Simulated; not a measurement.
## Single-point calculation, with input and output: SnO2 (part 1 of 2)

SnO2 (15 atoms in the cell), computed with DFT, PBE, plane waves, PAW, spin-polarised.

Figures and captions count atoms from 1; the log counts them from 0 in places.

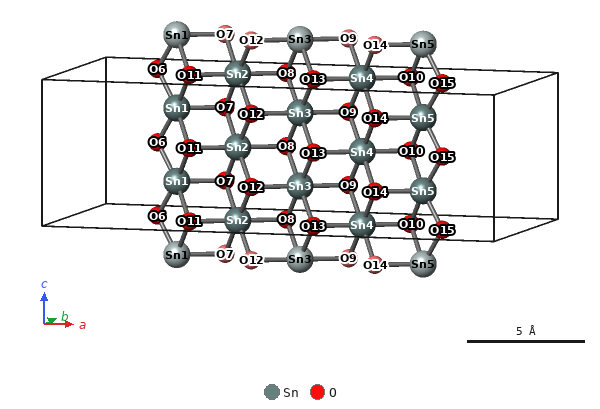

*The structure as given in the input (ball-and-stick view of the 2 repeat of the cell, with the vacuum cut short, seen slightly off an axis; neighbours outside the cell are drawn fainter; atoms are numbered from 1 in the order of the input). An atom can appear more than once, as a periodic image.*

Near neighbours in the periodic cell (some may lie outside the picture): Sn has 5 O at 2.01 to 2.17 Å; Sn has 6 O at 2.10 to 2.14 Å; O has 2 Sn at 2.01 Å; O has 3 Sn at 2.10 to 2.17 Å.

**Results in brief**

```tsv
quantity	value
outcome	converged
electrons treated	130
free energy	−35790.8589 eV
Fermi energy	−2.676 eV
gap on the k-point mesh	2.29 eV
net moment of the cell	0.00 μB
integrated absolute moment	0.00 μB
largest force (length of the vector)	0.005 eV/Å
hardware	4 threads of Intel Xeon @ 2.50GHz (Skylake/Cascade Lake), 32 GiB of memory available, shared host
wall time	53 s (CPU time 3.5 min)
peak memory	2.2 GiB
```

**Remarks**

Settings chosen away from the usual ones: scf.eigensolver.kind set to davidson. Warnings of the run: some starting moments were not kept.

**The input**
```yaml
crystal:
  lattice:
    - [22.0, 0.0, 0.0]
    - [0.0, 11.3, 0.0]
    - [0.0, 0.0, 3.1678641052]
  atoms:
    - { symbol: Sn, position: [0.2448815675, 0.5182691049, 0.5], spin: 1.0 }
    - { symbol: Sn, position: [0.3722062456, 0.5020753201, 0.0] }
    - { symbol: Sn, position: [0.5, 0.5, 0.5] }
    - { symbol: Sn, position: [0.6277937544, 0.4979246799, 0.0] }
    - { symbol: Sn, position: [0.7551184325, 0.4817308951, 0.5], spin: 1.0 }
    - { symbol: O, position: [0.1965066723, 0.5746261354, 0.0], spin: 1.0 }
    - { symbol: O, position: [0.3313833222, 0.5982495656, 0.5] }
    - { symbol: O, position: [0.4578224419, 0.5910602788, 0.0] }
    - { symbol: O, position: [0.5856911854, 0.5885931556, 0.5] }
    - { symbol: O, position: [0.7130657091, 0.5836332593, 1.0] }
    - { symbol: O, position: [0.2869342909, 0.4163667407, 0.0] }
    - { symbol: O, position: [0.4143088146, 0.4114068444, 0.5] }
    - { symbol: O, position: [0.5421775581, 0.4089397212, 0.0] }
    - { symbol: O, position: [0.6686166778, 0.4017504344, 0.5] }
    - { symbol: O, position: [0.8034933277, 0.4253738646, 0.0], spin: 1.0 }
basis:
  ecutwfc: 420
kpoints:
  mp_grid: { grid: [1, 1, 17] }
hamiltonian:
  xc: pbe
scf:
  occupations: { method: gaussian, width: 0.05 }
  lower_state_search: "off"
  eigensolver: { kind: davidson }
output:
  forces: true
  eigenvalues: true
  stress: true
magnetization:
  spin_polarized: true
```

Run as:
```bash
dft run input.yaml --threads 4 --pin off --max-ram 11264MiB --backend cpu --events-out ev --progress --plain --runs-dir out
```

**Log**
```
Engine: dft, x86_64-unknown-linux-gnu
Pseudopotentials: kind: paw
Pseudopotential: Sn, paw, valence charge 14, recommended cutoff 420 eV (normal), Sn.paw
Pseudopotential: O, paw, valence charge 6, recommended cutoff 420 eV (normal), O.paw
Functional definition: PBE
  parameter kappa = 0.804
  parameter beta = 0.06672455060314922
  exchange = pbe_x(kappa = kappa, mu = beta*pi^2/3)
  correlation = pbe_c(beta = beta)
Crystal: 15 atoms, lattice volume = 787.531 Å³
Basis set: ecut = 420 eV, 15475 PW (Γ), exchange–correlation on 300×160×48 points (8 copies of the dense FFT grid, shifted against one another)
Bands: 82, of which v1, the nominal top of the filled ones, is band 65 counted from 1 (64 counted from 0)
Symmetry: 4 space group operations
Space group: P2/m (ITA 10), of the structure as read, at distance tolerance 9.2e-5 Å
Magnetic group: BNS 10.42 (UNI 49), of the structure as read, at distance tolerance 9.2e-5 Å
k-points: 9 of 17
Non-local potential: Sn, projectors of the file, l = 0: 2, l = 1: 2, l = 2: 2, l = 3: 2
Non-local potential: O, projectors of the file, l = 0: 2, l = 1: 2, l = 2: 1
PAW form: soft (Blöchl's): semilocal exchange-correlation on the pseudo side does not see the compensation charge
PAW one-centre angular grid: Sn, 590 points (default); XC on 64 Gauss nodes
PAW one-centre angular grid: O, 110 points (default); XC on 64 Gauss nodes
Initial density: superposition of atomic densities (neutral atoms: chi_scale 0, normalization atom)
Starting moments: Σ|m| = 4 μB on 4 of 15 sites
Initial wavefunctions: pseudopotential atomic-orbital guess
Functional: x = pbe(κ = 0.804, μ = 0.2195149727645171), c = pbe(β = 0.06672455060314922)
iter 1 solved again at ethr=4.36e-2 eV; its pass at ethr=1.00e-1 eV (dr2=5.67e1 eV) is discarded
SCF iter   1: F=—  HF=-35805.652461 eV  |F-HF|=—  |Δ(HF+E_count)|=         —  Δρ=4.99e-2 (↑3.92e-2 ↓4.99e-2)  dr2=5.64e1  dr2_m=2.72e0  M=0.000 μB ∫|m|=0.466 μB  β_m=0.30  ethr=4.36e-2  ⟨swp⟩=2.7  Hψ=7399  notcnv=0
preconditioner: auto → Resta (q_TF=auto, 2.021 Å⁻¹)  ε∞=1.7  [insulator: Δε(μ)=3.557 eV  Ē_g=18.465 eV  σ=0.050 eV  W_gap=1.00  n_scr=82 (ndim 8)  ℏωp=15.1 eV  f_vac=0.684  D(μ)=0.00/eV (n_scr^D=0)  ε∞_Penn≈1.7  vacuum switching on, ρ_ref=2.5e-2 e/Å³]
spin=Collinear: Resta preconditioning applied to the charge; magnetization (m = ρ↑ − ρ↓) channel mixes plain (no charge-response kernel on spin).
iter 2 solved again at ethr=3.90e-3 eV; its pass at ethr=4.34e-2 eV (dr2=5.07e0 eV) is discarded
SCF iter   2: F=—  HF=-35791.378951 eV  |F-HF|=—  |Δ(HF+E_count)|=    1.43e1  Δρ=1.95e-2 (↑1.80e-2 ↓1.95e-2)  dr2=4.60e0  dr2_m=1.35e0  M=0.000 μB ∫|m|=0.459 μB  β_m=0.30  ethr=3.90e-3  ⟨swp⟩=7.0  Hψ=7167  notcnv=0  defer=38
eigensolver tolerance schedule: the retry pair's looser diagonalisation over-reported the residual by 0.10 of it (diagonalisation noise at 0.11 of the residual, at the tolerance the schedule requests for it); recorded, not acted on — ethr = c·dr2/N_el stays at c = 1.0e-1
SCF iter   3: F=—  HF=-35790.757295 eV  |F-HF|=—  |Δ(HF+E_count)|=   6.22e-1  Δρ=1.34e-2 (↑1.33e-2 ↓1.34e-2)  dr2=1.10e0  dr2_m=7.06e-1  M=0.000 μB ∫|m|=0.380 μB  β_m=0.30  ethr=3.54e-3  ⟨swp⟩=5.9  Hψ=3374  notcnv=0  defer=22
SCF iter   4: F=—  HF=-35790.719762 eV  |F-HF|=—  |Δ(HF+E_count)|=   3.75e-2  Δρ=7.76e-3 (↑7.76e-3 ↓7.09e-3)  dr2=7.24e-2  dr2_m=3.68e-1  M=0.000 μB ∫|m|=0.307 μB  β_m=0.30  ethr=8.48e-4  ⟨swp⟩=6.4  Hψ=3884  notcnv=0  defer=26
SCF iter   5: F=—  HF=-35790.785261 eV  |F-HF|=—  |Δ(HF+E_count)|=   6.55e-2  Δρ=5.30e-3 (↑5.24e-3 ↓5.30e-3)  dr2=5.76e-3  dr2_m=1.98e-1  M=0.000 μB ∫|m|=0.247 μB  β_m=0.30  ethr=5.57e-5  ⟨swp⟩=7.4  Hψ=4126  notcnv=0  defer=43
SCF iter   6: F=—  HF=-35790.818181 eV  |F-HF|=—  |Δ(HF+E_count)|=   3.29e-2  Δρ=3.94e-3 (↑3.94e-3 ↓3.85e-3)  dr2=1.91e-3  dr2_m=1.09e-1  M=0.000 μB ∫|m|=0.199 μB  β_m=0.30  ethr=4.43e-6  ⟨swp⟩=4.3  Hψ=3288  notcnv=0  defer=29
Mixer restart at iter 6: flushing history
spin-set hold released at iteration 6 (site moments contracting): the magnetisation degrees of freedom join the quasi-Newton model from the next iteration; the mixer history was flushed
SCF iter   7: F=—  HF=-35790.835753 eV  |F-HF|=—  |Δ(HF+E_count)|=   1.76e-2  Δρ=2.91e-3 (↑2.89e-3 ↓2.91e-3)  dr2=9.08e-4  dr2_m=6.03e-2  M=0.000 μB ∫|m|=0.158 μB  β_m=0.65  ethr=1.47e-6  ⟨swp⟩=4.6  Hψ=3198  notcnv=0  defer=15
SCF iter   8: F=—  HF=-35790.859805 eV  |F-HF|=—  |Δ(HF+E_count)|=   2.41e-2  Δρ=7.42e-4 (↑7.42e-4 ↓2.37e-4)  dr2=7.58e-3  dr2_m=6.83e-4  M=0.000 μB ∫|m|=0.031 μB  β_m=0.56  ethr=6.98e-7  ⟨swp⟩=5.9  Hψ=4764  notcnv=0  defer=5
SCF iter   9: F=—  HF=-35790.858744 eV  |F-HF|=—  |Δ(HF+E_count)|=   1.06e-3  Δρ=3.81e-4 (↑1.72e-4 ↓3.81e-4)  dr2=8.78e-4  dr2_m=4.63e-4  M=0.000 μB ∫|m|=0.025 μB  β_m=0.65  ethr=6.98e-7  ⟨swp⟩=5.3  Hψ=3913  notcnv=0  defer=2
SCF iter  10: F=—  HF=-35790.858910 eV  |F-HF|=—  |Δ(HF+E_count)|=   1.66e-4  Δρ=1.41e-4 (↑9.70e-5 ↓1.41e-4)  dr2=1.57e-4  dr2_m=6.95e-5  M=0.000 μB ∫|m|=0.011 μB  β_m=0.62  ethr=6.76e-7  ⟨swp⟩=3.7  Hψ=2979  notcnv=0  defer=2
SCF iter  11: F=—  HF=-35790.858927 eV  |F-HF|=—  |Δ(HF+E_count)|=   1.69e-5  Δρ=5.29e-5 (↑4.93e-5 ↓5.29e-5)  dr2=5.19e-5  dr2_m=6.57e-6  M=0.000 μB ∫|m|=0.003 μB  β_m=0.52  ethr=1.21e-7  ⟨swp⟩=4.1  Hψ=3546  notcnv=0
SCF iter  12: F=—  HF=-35790.858928 eV  |F-HF|=—  |Δ(HF+E_count)|=   9.77e-7  Δρ=1.58e-5 (↑1.25e-5 ↓1.58e-5)  dr2=3.80e-6  dr2_m=6.72e-7  M=0.000 μB ∫|m|=0.001 μB  β_m=0.51  ethr=3.99e-8  ⟨swp⟩=3.9  Hψ=3067  notcnv=0
SCF iter  13: F=—  HF=-35790.858928 eV  |F-HF|=—  |Δ(HF+E_count)|=   1.84e-7  Δρ=7.89e-6 (↑7.89e-6 ↓7.43e-6)  dr2=1.13e-6  dr2_m=1.21e-7  M=0.000 μB ∫|m|=0.000 μB  β_m=0.45  ethr=2.93e-9  ⟨swp⟩=4.0  Hψ=3502  notcnv=0
iter 14 did not close the SCF: its close was put off for a magnetic moment that had not settled (scf_convergence_deferred on its scf_iter line)
SCF iter  14: F=-35790.858928 eV  HF=-35790.858928 eV  |F-HF|=2.52e-8  |Δ(HF+E_count)|=   1.39e-7  Δρ=3.04e-6 (↑3.04e-6 ↓2.71e-6)  dr2=3.40e-8  dr2_m=4.77e-8  M=0.000 μB ∫|m|=0.000 μB  β_m=0.60  ethr=8.69e-10  ⟨swp⟩=3.3  Hψ=2914  notcnv=0
iter 15 did not close the SCF: its close was put off for a magnetic moment that had not settled (scf_convergence_deferred on its scf_iter line)
SCF iter  15: F=-35790.858928 eV  HF=-35790.858928 eV  |F-HF|=5.41e-9  |Δ(HF+E_count)|=   5.58e-8  Δρ=1.33e-6 (↑1.31e-6 ↓1.33e-6)  dr2=1.58e-8  dr2_m=9.50e-9  M=0.000 μB ∫|m|=0.000 μB  β_m=0.61  ethr=2.62e-11  ⟨swp⟩=4.3  Hψ=4418  notcnv=0
iter 16 did not close the SCF: its close was put off for a magnetic moment that had not settled (scf_convergence_deferred on its scf_iter line)
SCF iter  16: F=-35790.858928 eV  HF=-35790.858928 eV  |F-HF|=1.71e-9  |Δ(HF+E_count)|=   6.32e-9  Δρ=4.97e-7 (↑4.26e-7 ↓4.97e-7)  dr2=2.45e-9  dr2_m=9.43e-10  M=0.000 μB ∫|m|=0.000 μB  β_m=0.60  ethr=1.22e-11  ⟨swp⟩=4.0  Hψ=3551  notcnv=0
iter 17 did not close the SCF: its close was put off for a magnetic moment that had not settled (scf_convergence_deferred on its scf_iter line)
SCF iter  17: F=-35790.858928 eV  HF=-35790.858928 eV  |F-HF|=3.78e-10  |Δ(HF+E_count)|=  7.28e-11  Δρ=2.14e-7 (↑2.14e-7 ↓1.75e-7)  dr2=4.72e-10  dr2_m=1.67e-10  M=0.000 μB ∫|m|=0.000 μB  β_m=0.62  ethr=1.89e-12  ⟨swp⟩=4.0  Hψ=3530  notcnv=0
SCF iter  18: F=-35790.858928 eV  HF=-35790.858928 eV  |F-HF|=8.80e-10  |Δ(HF+E_count)|=  1.38e-10  Δρ=2.00e-7 (↑1.48e-7 ↓2.00e-7)  dr2=9.13e-10  dr2_m=3.30e-11  M=0.000 μB ∫|m|=0.000 μB  ethr=1.00e-12  ⟨swp⟩=3.9  Hψ=3119  notcnv=0
WARN: the starting moments were not kept: the SCF closed with an absolute magnetisation of 7.7e-6 μB, where they sum to 4 μB in size (4 sites). That is at most 0.1 of that sum. Measured as dr2_m measures the in/out step, that magnetisation stands 7.8e-12 eV from none, at or under the dr2_threshold of 1.0e-7 eV: it is no larger than a step whose dr2_m would equal this threshold. The system may hold no moment; this SCF shows only that its start led to no more than that. To try another start: raise the starting moments (crystal.atoms[].spin, magnetization.per_species, magnetization.initial_magnetization, or on a non-collinear deck that types none of these the spinor_matrix: blocks that start its atoms; where the total moment is fixed, keep their sum and leave initial_magnetization as it is; typed ones take the place of any that the run laid by itself, positive ones on a crystal's lanthanoids without a Hubbard term where scf.initial_density.shell_occupations: [] is typed) or, if the notice of its spin-set hold's release reads "site moments contracting" or "site moments show no strong build", lengthen the hold (scf.mixing.spin_hold: { on: { confirm: 4 } }). Each may lead to a state that holds a moment. A second SCF, from the converged charge density, with the starting moments and any scf.initial_density.shell_occupations laid on it anew, would have followed, and was not run: the deck does not ask for one (magnetization.retry_lost_moments is false, the default). To let it run, set magnetization.retry_lost_moments: true and run the deck again, where that key's refused combinations let it; where memory then withholds it, that run's warning says so.
SCF 1 converged in 18 iterations: F = -35790.858928 eV  dr2 = 9.13e-10
  Residual-converged pass: ⟨swp⟩=1.9  Hψ=1598  notcnv=0  max |occ|·‖R‖ = 6.6e-6 eV (tolerance 6.7e-6 eV)  dr2=9.18e-10  dr2_m=3.32e-11  dr2_onsite=5.17e-11  max |Δocc| = 8.6e-236
  greatest PAW one-centre occupation: 0.996 electrons in one spin orbital (limit 2), on the Sn atom at site 2 (counted from 0), in its partial waves of l = 2
```
